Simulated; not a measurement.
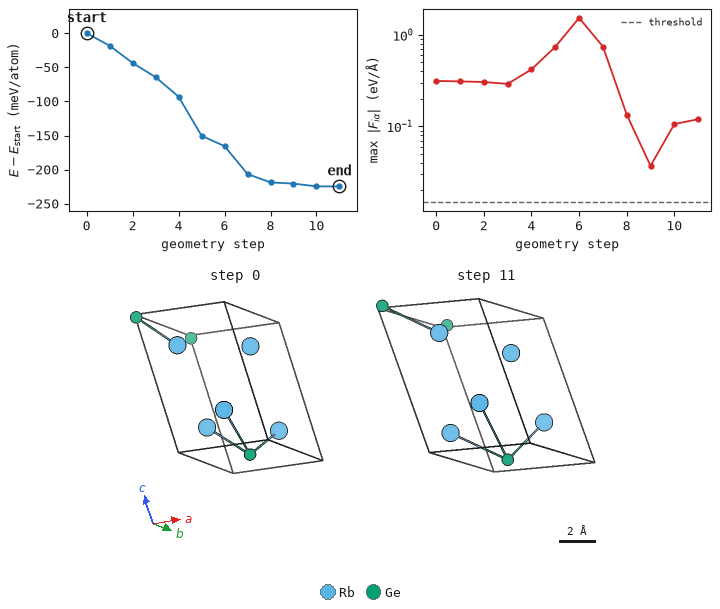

First and last geometry of a relaxation of a crystal of Rb2Ge (built on the MoSi2 (C11b)_139 type) (coarse preliminary run), with the history of the run. Style: ball-and-stick. Shown: the cell of the calculation, from a free direction.

The calculation used DFT PBE, scalar-relativistic, plane waves, PAW. (plane-wave cutoff 420 eV; k-point mesh 4 × 4 × 4; occupations gaussian; smearing width 0.1 eV; no spin polarisation; cell and atoms relaxed; force threshold 0.015 eV/Å; at most 120 steps)

Q: What do the curves and the structures tell?

A: The run was cut off at its time limit before the relaxation converged, so the last structure is only a point on the way. After 11 geometry steps the energy has fallen by 225 meV per atom. Largest force component: 0.31 eV/Å at the start, 0.12 eV/Å at the end. The pressure goes from 0.63 to 0.01 GPa. The largest move relative to the cell is that of a Rb atom, 0.90 Å roughly along [2 1 1]. By element the largest moves are Rb 0.90 Å, Ge 0.86 Å. Cell: a 5.882 → 6.376 Å (+8.4 %), b 5.822 → 6.177 Å (+6.1 %), c 8.820 → 9.376 Å (+6.3 %), α 90.3° → 91.3°, β 109.0° → 112.4°, γ 89.1° → 81.2°. Volume +18.1 %. Among the contacts that change: Ge–Ge 4.010 → 2.338 Å, Ge–Rb 3.529 → 4.720 Å, Ge–Rb 3.794 → 4.773 Å, Ge–Rb 3.464 → 4.434 Å. New near contacts form: Ge–Ge (4.01 → 2.34 Å). Among the angles between lasting bonds that change: Rb–Ge–Rb 108.7° → 142.0°, Rb–Ge–Rb 111.4° → 79.0°, Ge–Rb–Ge 69.9° → 101.3°. The space group stays P1 (No. 1).

```csv
step,"E − E(0), meV/atom","largest force component, eV/Å","pressure, GPa","volume, Å³/atom"
0,0.00,0.3142,0.63,47.585
1,-18.28,0.3105,0.32,48.248
2,-43.67,0.3057,-0.03,49.145
3,-64.35,0.2916,-0.16,49.546
4,-93.12,0.4199,-0.12,49.602
5,-150.37,0.7412,0.25,49.667
6,-165.61,1.5334,1.48,50.107
7,-206.43,0.7463,0.84,52.088
8,-218.77,0.1347,0.01,56.234
9,-220.50,0.0371,-0.02,55.896
10,-224.57,0.1060,-0.02,55.869
11,-224.70,0.1199,0.01,56.199
```

Cost: the PBE cell relaxation behind this (6 atoms in its input) was stopped at its time limit after 9.2 min of wall time on one thread of Arm Neoverse V1, with a peak memory of 0.6 GiB. The command was `dft run input.yaml --threads 1 --pin off --max-ram 2560MiB --backend cpu --events-out ev --progress --plain --runs-dir out`. The host was shared, so the time is rough. The program was a development build.
